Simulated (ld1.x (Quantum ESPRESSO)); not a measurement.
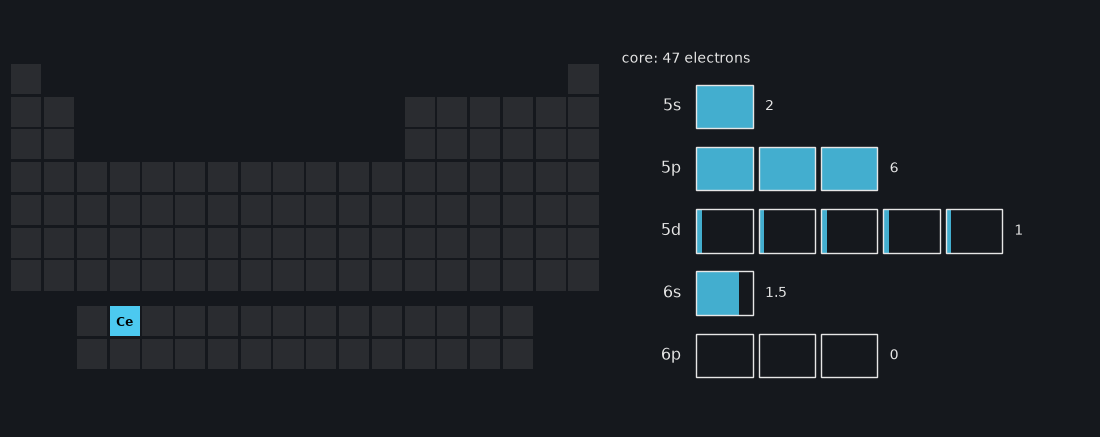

*Left, the place of cerium in the periodic table; right, the valence shells of the reference configuration: a box for each of the 2l + 1 orbitals, shaded by the share of the shell that is filled, with the electron count at the right.*

Pseudopotential generation: Ce (part 1 of 2)

System: cerium (Ce, Z = 58), core [Kr] 4d10 4f1, reference valence 5s2 5p6 5d1 6s1.5 6p0 (an ion of charge +0.5), valence charge 11.
Method: ultrasoft potential, PBEsol, scalar-relativistic, made with ld1.x (Quantum ESPRESSO) 7.5.

## The input
```
 &input
   title='Ce', zed=58., rel=1, dft='PBESOL', iswitch=3,
   config='[Xe] 4f1 5d1 6s1.5 6p0',
   nld=3, rlderiv=3.05, eminld=-5.0, emaxld=5.0, deld=0.02
 /
 &inputp
   pseudotype=3, tm=.true., lloc=-1, rcloc=2.75,
   nlcc=.false.,
   which_augfun='PSQ', rmatch_augfun_nc=.true.,
   file_pseudopw='Ce.UPF', file_wfcaegen='ae.wfc', file_wfcncgen='nc.wfc', file_beta='beta', file_chi='chi', file_wfcusgen='us.wfc'
 /
6
5S  1  0   2.00   0.00  1.95  2.25  0.0
6S  2  0   1.50   0.00  1.95  2.25  0.0
5P  2  1   6.00   0.00  2.50  2.80  0.0
6P  3  1   0.00   0.00  2.50  2.80  0.0
5D  3  2   1.00   0.00  2.05  2.35  0.0
5D  3  2   0.00   0.05  2.05  2.35  0.0
 &test
   configts(1)='5s2 5p6 5d1 6s1.5 6p0'
 /
```

## Input of the test run
```
 &input
   title='Ce', zed=58., rel=1, dft='PBESOL', iswitch=2,
   config='[Xe] 4f1 5d1 6s1.5 6p0'
 /
 &test
   file_pseudo='Ce.UPF', nconf=8,
   configts(1)='5s2 5p6 5d1 6s1.5 6p0',
   configts(2)='5s2 5p6 5d1 6s2 6p0',
   configts(3)='5s2 5p6 5d1 6s1 6p0',
   configts(4)='5s2 5p6 5d1 6s0 6p0',
   configts(5)='5s2 5p6 5d2 6s1 6p0',
   configts(6)='5s1 5p6 5d1 6s2 6p0',
   configts(7)='5s2 5p5 5d1 6s2 6p0',
   configts(8)='5s2 5p6 5d0 6s2 6p0'
 /
```

Hardware: 1 CPU thread, shared host.

Run as:
```bash
ld1.x < Ce.in > Ce.out
```

## Log
```
     Program LD1 v.7.5
     --------------------------- All-electron run ----------------------------

     Ce
     scalar relativistic calculation

     atomic number is 58.00
     dft =PBESOL   lsd =0 sic =0 latt =0  beta=0.20 tr2=1.0E-14
     Exchange-correlation= PBESOL
                           (   1   4  10   8   0   0   0)
     mesh =1255 r(mesh) = 100.94310 a.u. xmin = -7.00 dx = 0.01250
     1 Ry =  13.60569312 eV, c = 137.03599908

     n l     nl                  e(Ry)          e(Ha)          e(eV)
     1 0     1S 1( 2.00)     -2958.7414     -1479.3707    -40255.7277
     2 0     2S 1( 2.00)      -473.9354      -236.9677     -6448.2193
     2 1     2P 1( 6.00)      -424.5321      -212.2660     -5776.0530
     3 0     3S 1( 2.00)      -102.2024       -51.1012     -1390.5345
     3 1     3P 1( 6.00)       -86.4928       -43.2464     -1176.7945
     4 0     4S 1( 2.00)       -20.8318       -10.4159      -283.4308
     4 1     4P 1( 6.00)       -15.7027        -7.8514      -213.6467
     3 2     3D 1(10.00)       -64.1658       -32.0829      -873.0199
     5 0     5S 1( 2.00)        -3.1929        -1.5965       -43.4420
     5 1     5P 1( 6.00)        -1.9146        -0.9573       -26.0497
     4 2     4D 1(10.00)        -8.3224        -4.1612      -113.2317
     4 3     4F 1( 1.00)        -0.6064        -0.3032        -8.2506
     5 2     5D 1( 1.00)        -0.4207        -0.2103        -5.7239
     6 0     6S 1( 1.50)        -0.4472        -0.2236        -6.0844
     6 1     6P 1( 0.00)        -0.2441        -0.1221        -3.3212

     final scf error:  9.2E-15 reached in  31 iterations

     Etot =  -17714.018638 Ry,   -8857.009319 Ha, -241011.501568 eV

     Ekin =   18774.700081 Ry,    9387.350040 Ha,  255442.807772 eV
     Encl =  -42904.845561 Ry,  -21452.422780 Ha, -583750.162192 eV
     Eh   =    6827.621739 Ry,    3413.810869 Ha,   92894.526139 eV
     Exc  =    -411.494897 Ry,    -205.747448 Ha,   -5598.673287 eV

     normalization and overlap integrals

     s(1S/1S) =  1.000000  <r> =   0.0246  <r2> =    0.0008  r(max) =   0.0158
     s(2S/2S) =  1.000000  <r> =   0.1052  <r2> =    0.0131  r(max) =   0.0887
     s(2P/2P) =  1.000000  <r> =   0.0924  <r2> =    0.0104  r(max) =   0.0717
     s(3S/3S) =  1.000000  <r> =   0.2788  <r2> =    0.0888  r(max) =   0.2534
     s(3P/3P) =  1.000000  <r> =   0.2768  <r2> =    0.0888  r(max) =   0.2502
     s(4S/4S) =  1.000000  <r> =   0.6375  <r2> =    0.4584  r(max) =   0.5928
     s(4P/4P) =  1.000000  <r> =   0.6750  <r2> =    0.5179  r(max) =   0.6154
     s(3D/3D) =  1.000000  <r> =   0.2537  <r2> =    0.0758  r(max) =   0.2049
     s(5S/5S) =  1.000000  <r> =   1.5164  <r2> =    2.5831  r(max) =   1.3697
     s(5P/5P) =  1.000000  <r> =   1.7579  <r2> =    3.5019  r(max) =   1.5520
     s(4D/4D) =  1.000000  <r> =   0.7445  <r2> =    0.6428  r(max) =   0.6551
     s(4F/4F) =  1.000000  <r> =   1.1015  <r2> =    1.6091  r(max) =   0.7061
     s(5D/5D) =  1.000000  <r> =   2.8238  <r2> =    9.4844  r(max) =   2.1480
     s(6S/6S) =  1.000000  <r> =   4.1298  <r2> =   19.1716  r(max) =   3.6312
     s(6P/6P) =  1.000000  <r> =   5.3006  <r2> =   31.7395  r(max) =   4.6046

     ------------------------ End of All-electron run ------------------------

     --------------------- Generating US pseudopotential ---------------------

      Generating local potential from pseudized AE potential:
      Matching radius rcloc =   2.7500

      Local pseudo, rcloc= 2.758 Estimated cut-off energy=     3.21 Ry
      Wfc-us  5S rcutus= 2.258  Estimated cut-off energy=    10.64 Ry
      Wfc-us  6S rcutus= 2.258  Estimated cut-off energy=    20.99 Ry
      Wfc-us  5P rcutus= 2.828  Estimated cut-off energy=    10.76 Ry
      Wfc-us  6P rcutus= 2.828  Estimated cut-off energy=    19.99 Ry
      Wfc-us  5D rcutus= 2.374  Estimated cut-off energy=    19.90 Ry
      Wfc-us  5D rcutus= 2.374  Estimated cut-off energy=    20.97 Ry

     Q pseudized with Bessel functions
     Expected ecutrho=      96.7672 due to l1=  2   l2=  2

     ------------------- End of pseudopotential generation -------------------

     --------------------------- All-electron run ----------------------------

     Ce
     scalar relativistic calculation

     atomic number is 58.00
     dft =PBESOL   lsd =0 sic =0 latt =0  beta=0.20 tr2=1.0E-14
     Exchange-correlation= PBESOL
                           (   1   4  10   8   0   0   0)
     mesh =1255 r(mesh) = 100.94310 a.u. xmin = -7.00 dx = 0.01250
     1 Ry =  13.60569312 eV, c = 137.03599908

     n l     nl                  e(Ry)          e(Ha)          e(eV)
     1 0     1S 1( 2.00)     -2958.7414     -1479.3707    -40255.7277
     2 0     2S 1( 2.00)      -473.9354      -236.9677     -6448.2193
     2 1     2P 1( 6.00)      -424.5321      -212.2660     -5776.0530
     3 0     3S 1( 2.00)      -102.2024       -51.1012     -1390.5345
     3 1     3P 1( 6.00)       -86.4928       -43.2464     -1176.7945
     4 0     4S 1( 2.00)       -20.8318       -10.4159      -283.4308
     4 1     4P 1( 6.00)       -15.7027        -7.8514      -213.6467
     3 2     3D 1(10.00)       -64.1658       -32.0829      -873.0199
     5 0     5S 1( 2.00)        -3.1929        -1.5965       -43.4420
     5 1     5P 1( 6.00)        -1.9146        -0.9573       -26.0497
     4 2     4D 1(10.00)        -8.3224        -4.1612      -113.2317
     4 3     4F 1( 1.00)        -0.6064        -0.3032        -8.2506
     5 2     5D 1( 1.00)        -0.4207        -0.2103        -5.7239
     6 0     6S 1( 1.50)        -0.4472        -0.2236        -6.0844
     6 1     6P 1( 0.00)        -0.2441        -0.1221        -3.3212

     final scf error:  9.2E-15 reached in  31 iterations

     Etot =  -17714.018638 Ry,   -8857.009319 Ha, -241011.501568 eV

     Ekin =   18774.700081 Ry,    9387.350040 Ha,  255442.807772 eV
     Encl =  -42904.845561 Ry,  -21452.422780 Ha, -583750.162192 eV
     Eh   =    6827.621739 Ry,    3413.810869 Ha,   92894.526139 eV
     Exc  =    -411.494897 Ry,    -205.747448 Ha,   -5598.673287 eV

     normalization and overlap integrals

     s(1S/1S) =  1.000000  <r> =   0.0246  <r2> =    0.0008  r(max) =   0.0158
     s(2S/2S) =  1.000000  <r> =   0.1052  <r2> =    0.0131  r(max) =   0.0887
     s(2P/2P) =  1.000000  <r> =   0.0924  <r2> =    0.0104  r(max) =   0.0717
     s(3S/3S) =  1.000000  <r> =   0.2788  <r2> =    0.0888  r(max) =   0.2534
     s(3P/3P) =  1.000000  <r> =   0.2768  <r2> =    0.0888  r(max) =   0.2502
     s(4S/4S) =  1.000000  <r> =   0.6375  <r2> =    0.4584  r(max) =   0.5928
     s(4P/4P) =  1.000000  <r> =   0.6750  <r2> =    0.5179  r(max) =   0.6154
     s(3D/3D) =  1.000000  <r> =   0.2537  <r2> =    0.0758  r(max) =   0.2049
     s(5S/5S) =  1.000000  <r> =   1.5164  <r2> =    2.5831  r(max) =   1.3697
     s(5P/5P) =  1.000000  <r> =   1.7579  <r2> =    3.5019  r(max) =   1.5520
     s(4D/4D) =  1.000000  <r> =   0.7445  <r2> =    0.6428  r(max) =   0.6551
     s(4F/4F) =  1.000000  <r> =   1.1015  <r2> =    1.6091  r(max) =   0.7061
     s(5D/5D) =  1.000000  <r> =   2.8238  <r2> =    9.4844  r(max) =   2.1480
     s(6S/6S) =  1.000000  <r> =   4.1298  <r2> =   19.1716  r(max) =   3.6312
     s(6P/6P) =  1.000000  <r> =   5.3006  <r2> =   31.7395  r(max) =   4.6046

     ------------------------ End of All-electron run ------------------------

     Computing logarithmic derivative in   3.06739
     Message from routine run_pseudo:
     Warning: convergence not achieved
     Computing logarithmic derivative in   3.06739
     Computing the partial wave expansion
     R is outside the sphere for l=    0 j= 0.00
     R is outside the sphere for l=    0 j= 0.00
     R is outside the sphere for l=    1 j= 0.00
     R is outside the sphere for l=    1 j= 0.00
     R is outside the sphere for l=    2 j= 0.00
     R is outside the sphere for l=    2 j= 0.00

     ---------------------- Testing the pseudopotential ----------------------

     Ce
     scalar relativistic calculation

     atomic number is 58.00   valence charge is 11.00
     dft =PBESOL   lsd =0 sic =0 latt =0  beta=0.20 tr2=1.0E-14
     mesh =1255 r(mesh) = 100.94310 xmin = -7.00 dx = 0.01250

     n l     nl             e AE (Ry)        e PS (Ry)    De AE-PS (Ry)
     1 0     5S   1( 2.00)       -3.19293       -3.19292       -0.00001
     2 1     5P   1( 6.00)       -1.91462       -1.91459       -0.00003
     3 2     5D   1( 1.00)       -0.42070       -0.42067       -0.00002
     2 0     6S   1( 1.50)       -0.44719       -0.44718       -0.00001
     3 1     6P   1( 0.00)       -0.24410       -0.24412        0.00001

     eps = 8.8E-11  iter =201

     Etot =  -17714.018638 Ry,   -8857.009319 Ha, -241011.501568 eV
     Etotps =   -65.205182 Ry,     -32.602591 Ha,    -887.161701 eV

     Ekin =      17.275060 Ry,       8.637530 Ha,     235.039160 eV
     Encl =    -120.853689 Ry,     -60.426844 Ha,   -1644.298200 eV
     Ehrt =      48.699990 Ry,      24.349995 Ha,     662.597118 eV
     Ecxc =      -8.078043 Ry,      -4.039021 Ha,    -109.907373 eV
     Epseu=      -2.248500 Ry,      -1.124250 Ha,     -30.592406 eV

     ---------------------- End of pseudopotential test ----------------------
```

## Output of the test run (extracts)
```
     ---------------------- Testing the pseudopotential ----------------------

     Ce
     scalar relativistic calculation

     atomic number is 58.00   valence charge is 11.00
     dft =PBESOL   lsd =0 sic =0 latt =0  beta=0.20 tr2=1.0E-14
     mesh =1255 r(mesh) = 100.94310 xmin = -7.00 dx = 0.01250

     n l     nl             e AE (Ry)        e PS (Ry)    De AE-PS (Ry)
     1 0     5S   1( 2.00)       -3.19293       -3.19292       -0.00001
     2 1     5P   1( 6.00)       -1.91462       -1.91459       -0.00003
     3 2     5D   1( 1.00)       -0.42070       -0.42067       -0.00002
     2 0     6S   1( 1.50)       -0.44719       -0.44718       -0.00001
     3 1     6P   1( 0.00)       -0.24410       -0.24412        0.00001

     eps = 1.3E-10  iter =201

     Etot =  -17714.018638 Ry,   -8857.009319 Ha, -241011.501569 eV
     Etotps =   -65.205182 Ry,     -32.602591 Ha,    -887.161701 eV

     Ekin =      17.275060 Ry,       8.637530 Ha,     235.039161 eV
     Encl =    -120.853689 Ry,     -60.426844 Ha,   -1644.298200 eV
     Ehrt =      48.699990 Ry,      24.349995 Ha,     662.597118 eV
     Ecxc =      -8.078043 Ry,      -4.039021 Ha,    -109.907373 eV
     Epseu=      -2.248500 Ry,      -1.124250 Ha,     -30.592406 eV

     ---------------------- End of pseudopotential test ----------------------

     ---------------------- Testing the pseudopotential ----------------------

     Ce
     scalar relativistic calculation

     atomic number is 58.00   valence charge is 11.00
     dft =PBESOL   lsd =0 sic =0 latt =0  beta=0.20 tr2=1.0E-14
     mesh =1255 r(mesh) = 100.94310 xmin = -7.00 dx = 0.01250

     n l     nl             e AE (Ry)        e PS (Ry)    De AE-PS (Ry)
     1 0     5S   1( 2.00)       -2.98496       -2.98403       -0.00093
     2 1     5P   1( 6.00)       -1.70699       -1.70629       -0.00070
     3 2     5D   1( 1.00)       -0.22586       -0.22572       -0.00013
     2 0     6S   1( 2.00)       -0.27709       -0.27705       -0.00004
     3 1     6P   1( 0.00)       -0.09807       -0.09814        0.00007

     eps = 1.8E-10  iter =201

     Etot =  -17714.199227 Ry,   -8857.099613 Ha, -241013.958600 eV
     Etotps =   -65.385793 Ry,     -32.692896 Ha,    -889.619034 eV
     dEtot_ae =      -0.180588 Ry
     dEtot_ps =      -0.180611 Ry,   Delta E=       0.000022 Ry

     Ekin =      17.403019 Ry,       8.701510 Ha,     236.780138 eV
     Encl =    -123.154273 Ry,     -61.577136 Ha,   -1675.599241 eV
     Ehrt =      50.903983 Ry,      25.451991 Ha,     692.583970 eV
     Ecxc =      -8.215234 Ry,      -4.107617 Ha,    -111.773954 eV
     Epseu=      -2.323288 Ry,      -1.161644 Ha,     -31.609947 eV

     ---------------------- End of pseudopotential test ----------------------

     ---------------------- Testing the pseudopotential ----------------------

     Ce
     scalar relativistic calculation

     atomic number is 58.00   valence charge is 11.00
     dft =PBESOL   lsd =0 sic =0 latt =0  beta=0.20 tr2=1.0E-14
     mesh =1255 r(mesh) = 100.94310 xmin = -7.00 dx = 0.01250

     n l     nl             e AE (Ry)        e PS (Ry)    De AE-PS (Ry)
     1 0     5S   1( 2.00)       -3.42029       -3.42193        0.00164
     2 1     5P   1( 6.00)       -2.14109       -2.14225        0.00115
     3 2     5D   1( 1.00)       -0.63096       -0.63118        0.00022
     2 0     6S   1( 1.00)       -0.62599       -0.62603        0.00004
     3 1     6P   1( 0.00)       -0.39981       -0.39993        0.00012

     eps = 4.5E-10  iter =201

     Etot =  -17713.750676 Ry,   -8856.875338 Ha, -241007.855756 eV
     Etotps =   -64.937161 Ry,     -32.468581 Ha,    -883.515089 eV
     dEtot_ae =       0.267962 Ry
     dEtot_ps =       0.268021 Ry,   Delta E=      -0.000059 Ry

     Ekin =      17.059300 Ry,       8.529650 Ha,     232.103599 eV
     Encl =    -118.326565 Ry,     -59.163282 Ha,   -1609.914928 eV
     Ehrt =      46.394805 Ry,      23.197402 Ha,     631.233478 eV
     Ecxc =      -7.934026 Ry,      -3.967013 Ha,    -107.947917 eV
     Epseu=      -2.130676 Ry,      -1.065338 Ha,     -28.989321 eV

     ---------------------- End of pseudopotential test ----------------------

     ---------------------- Testing the pseudopotential ----------------------

     Ce
     scalar relativistic calculation

     atomic number is 58.00   valence charge is 11.00
     dft =PBESOL   lsd =0 sic =0 latt =0  beta=0.20 tr2=1.0E-14
     mesh =1255 r(mesh) = 100.94310 xmin = -7.00 dx = 0.01250

     n l     nl             e AE (Ry)        e PS (Ry)    De AE-PS (Ry)
     1 0     5S   1( 2.00)       -3.92501       -3.93289        0.00788  !
     2 1     5P   1( 6.00)       -2.64163       -2.64693        0.00529  !
     3 2     5D   1( 1.00)       -1.08906       -1.09011        0.00106
     2 0     6S   1( 0.00)       -1.00138       -1.00124       -0.00013
     3 1     6P   1( 0.00)       -0.72863       -0.73039        0.00176

     eps = 2.6E-08  iter =201

     Etot =  -17712.939444 Ry,   -8856.469722 Ha, -240996.818376 eV
     Etotps =   -64.125799 Ry,     -32.062899 Ha,    -872.475939 eV
     dEtot_ae =       1.079195 Ry
     dEtot_ps =       1.079384 Ry,   Delta E=      -0.000189 Ry

     Ekin =      16.281625 Ry,       8.140812 Ha,     221.522791 eV
     Encl =    -112.667305 Ry,     -56.333652 Ha,   -1532.916776 eV
     Ehrt =      41.607348 Ry,      20.803674 Ha,     566.096815 eV
     Ecxc =      -7.648462 Ry,      -3.824231 Ha,    -104.062631 eV
     Epseu=      -1.699005 Ry,      -0.849502 Ha,     -23.116139 eV

     ---------------------- End of pseudopotential test ----------------------

     ---------------------- Testing the pseudopotential ----------------------

     Ce
     scalar relativistic calculation

     atomic number is 58.00   valence charge is 11.00
     dft =PBESOL   lsd =0 sic =0 latt =0  beta=0.20 tr2=1.0E-14
     mesh =1255 r(mesh) = 100.94310 xmin = -7.00 dx = 0.01250

     n l     nl             e AE (Ry)        e PS (Ry)    De AE-PS (Ry)
     1 0     5S   1( 2.00)       -2.86828       -2.86400       -0.00429
     2 1     5P   1( 6.00)       -1.59879       -1.59526       -0.00353
     3 2     5D   1( 2.00)       -0.15616       -0.15528       -0.00087
     2 0     6S   1( 1.00)       -0.23685       -0.23701        0.00016
     3 1     6P   1( 0.00)       -0.07611       -0.07647        0.00036

     eps = 9.2E-10  iter =201

     Etot =  -17714.132608 Ry,   -8857.066304 Ha, -241013.052204 eV
     Etotps =   -65.318390 Ry,     -32.659195 Ha,    -888.701972 eV
     dEtot_ae =      -0.113970 Ry
     dEtot_ps =      -0.113208 Ry,   Delta E=      -0.000762 Ry

     Ekin =      17.671623 Ry,       8.835811 Ha,     240.434679 eV
     Encl =    -124.550313 Ry,     -62.275157 Ha,   -1694.593341 eV
     Ehrt =      52.023177 Ry,      26.011588 Ha,     707.811377 eV
     Ecxc =      -8.374531 Ry,      -4.187266 Ha,    -113.941301 eV
     Epseu=      -2.088345 Ry,      -1.044173 Ha,     -28.413385 eV

     ---------------------- End of pseudopotential test ----------------------

     ---------------------- Testing the pseudopotential ----------------------

     Ce
     scalar relativistic calculation

     atomic number is 58.00   valence charge is 11.00
     dft =PBESOL   lsd =0 sic =0 latt =0  beta=0.20 tr2=1.0E-14
     mesh =1255 r(mesh) = 100.94310 xmin = -7.00 dx = 0.01250

     n l     nl             e AE (Ry)        e PS (Ry)    De AE-PS (Ry)
     1 0     5S   1( 1.00)       -3.76662       -3.79120        0.02458  !
     2 1     5P   1( 6.00)       -2.44686       -2.47615        0.02929  !
     3 2     5D   1( 1.00)       -0.82728       -0.83750        0.01022  !
     2 0     6S   1( 2.00)       -0.72737       -0.73122        0.00385
     3 1     6P   1( 0.00)       -0.46666       -0.45795       -0.00872  !

     eps = 7.9E-12  iter =201

     Etot =  -17710.835165 Ry,   -8855.417582 Ha, -240968.188202 eV
     Etotps =   -62.009733 Ry,     -31.004867 Ha,    -843.685402 eV
     dEtot_ae =       3.183474 Ry
     dEtot_ps =       3.195449 Ry,   Delta E=      -0.011975 Ry

     Ekin =      16.778993 Ry,       8.389497 Ha,     228.289834 eV
     Encl =    -113.574291 Ry,     -56.787146 Ha,   -1545.256952 eV
     Ehrt =      43.314641 Ry,      21.657321 Ha,     589.325720 eV
     Ecxc =      -7.398149 Ry,      -3.699074 Ha,    -100.656944 eV
     Epseu=      -1.130928 Ry,      -0.565464 Ha,     -15.387059 eV

     ---------------------- End of pseudopotential test ----------------------
```

(Continued in part 2.) Outcome of the run: generated, but the overlap operator is not positive, so unusable.

Run time: the calculation behind this took 5.8 s of wall time on one thread (processor not recorded).
